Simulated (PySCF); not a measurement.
# NMR shielding calculation of C$_{4}$H$_{5}$F$_{3}$

- system: C$_{4}$H$_{5}$F$_{3}$
- method: GIAO mPW1PW91/pcSseg-1 NMR shielding, non-relativistic, IEF-PCM acetone (PySCF 2.14.0)

The geometry comes from this level: GFN2-xTB. It belongs to a series of runs on one base structure; here: solvent acetone; mPW1PW91/pcSseg-1; conv 1e-06. Figures and captions count atoms from 1; the log counts them from 0 in places.

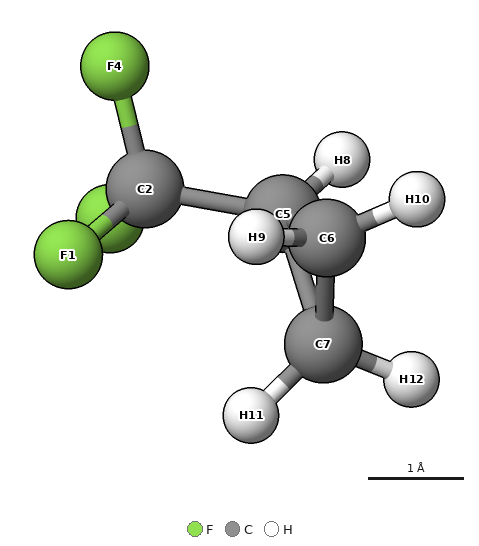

*The structure as given in the input (ball-and-stick view, seen at a tilt; atoms are numbered from 1 in the order of the input).*

Bond lengths as drawn: C–C 1.49 to 1.50 Å, C–F 1.34 to 1.35 Å and C–H 1.08 Å.

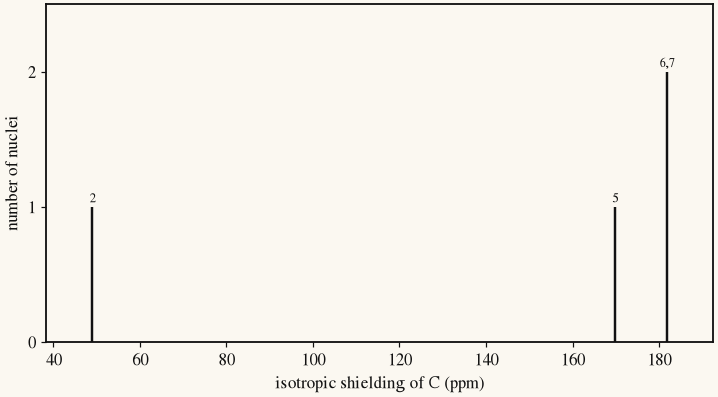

*Isotropic shieldings of the carbon nuclei in this fixed geometry, labelled by atom number; shielding grows to the right, so chemical shift grows to the left.*

The least shielded is C2 (49.0 ppm), the most shielded C7 (181.9 ppm).

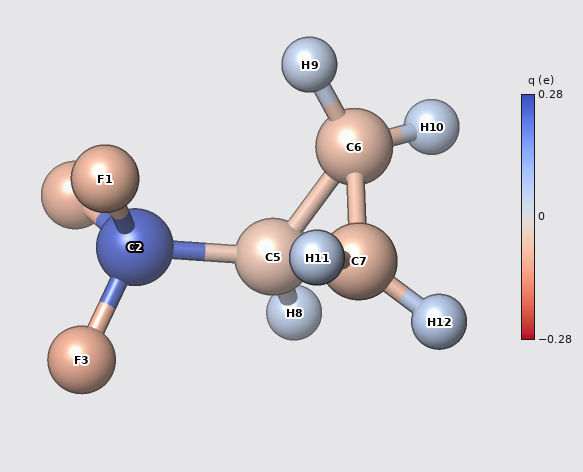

*Hirshfeld charges, as the colour of each atom (ball-and-stick view, seen at a tilt; atoms are numbered from 1 in the order of the input).*

By element: F −0.12 to −0.09, C −0.08 to +0.26 and H +0.05 to +0.06 e.

The input and output of the run follow.

Input:
```
{"job": {"kind": "nmr", "xc": "mPW1PW91", "basis": "pcSseg-1", "solvent": "acetone", "pop": true, "scf": {"conv": 1e-06}}, "charge": 0, "multiplicity": 1}
F      1.293400     0.302293     1.460509
C      1.410908     0.086767     0.142941
F      2.110770     1.125064    -0.350919
F      2.204097    -0.991636     0.003831
C      0.093199    -0.087836    -0.549528
C     -1.025672    -0.772645     0.181359
C     -1.090100     0.699230    -0.065048
H      0.220845    -0.259129    -1.610162
H     -0.832035    -1.114121     1.186649
H     -1.666021    -1.426620    -0.389157
H     -0.942488     1.364476     0.771917
H     -1.775705     1.073471    -0.808418
```

The first line tells a small driver script what to run in PySCF; the rest is the geometry in Å.

Launch command:
```bash
OMP_NUM_THREADS=1 python <driver script> task.json out
```

Output:
```
final grid: 106504 points
cycle   1  E = -454.6772331305  dE =  1.157e+00  |g| = 8.842e-01  |ddm| = 2.971e+00
cycle   2  E = -454.5599345084  dE =  1.173e-01  |g| = 1.275e+00  |ddm| = 1.033e+00
cycle   3  E = -454.8094225914  dE = -2.495e-01  |g| = 5.108e-02  |ddm| = 6.175e-01
cycle   4  E = -454.8097478483  dE = -3.253e-04  |g| = 3.459e-02  |ddm| = 6.080e-02
cycle   5  E = -454.8100138567  dE = -2.660e-04  |g| = 3.346e-03  |ddm| = 2.726e-02
cycle   6  E = -454.8100160649  dE = -2.208e-06  |g| = 3.402e-04  |ddm| = 2.573e-03
cycle   7  E = -454.8100160816  dE = -1.671e-08  |g| = 1.974e-04  |ddm| = 3.810e-04
converged SCF energy = -454.8100160816

GIAO shielding tensors (ppm)
atom      isotropic    diamagn.    paramagn.     s11        s22        s33       span
  0 F      274.296     475.463    -201.167    184.724    286.371    351.794    167.070
  1 C       48.970     240.066    -191.096     36.444     47.733     62.732     26.288
  2 F      251.547     473.025    -221.478    156.662    250.315    347.664    191.002
  3 F      251.565     473.025    -221.461    156.668    250.437    347.589    190.921
  4 C      169.822     253.787     -83.964    135.648    152.094    221.726     86.078
  5 C      181.927     251.637     -69.710    155.655    177.841    212.285     56.630
  6 C      181.939     251.628     -69.689    155.688    177.867    212.263     56.575
  7 H       30.072      30.457      -0.385     23.553     27.558     39.104     15.551
  8 H       30.862      30.673       0.189     24.918     28.672     38.995     14.077
  9 H       30.806      29.921       0.885     25.128     25.858     41.433     16.304
 10 H       30.857      30.667       0.191     24.921     28.661     38.990     14.069
 11 H       30.816      29.928       0.888     25.135     25.866     41.448     16.314
```

Key numbers:

| quantity | value |
| --- | --- |
| outcome | converged |
| total energy | −454.810016 hartree |
| HOMO | −9.04 eV |
| LUMO | 1.75 eV |
| dipole moment | 3.07 D |
| isotropic shielding, F | 251.5 to 274.3 ppm |
| isotropic shielding, C | 49.0 to 181.9 ppm |
| isotropic shielding, H | 30.1 to 30.9 ppm |
| hardware | 1 CPU thread, shared host |
| wall time | 9.8 s |
| peak memory | 0.79 GiB |

Notes:

Settings chosen away from the usual ones: solvent acetone; mPW1PW91/pcSseg-1; conv 1e-06.

Hardware: one thread of Arm Neoverse V2. The machine was shared with other jobs.
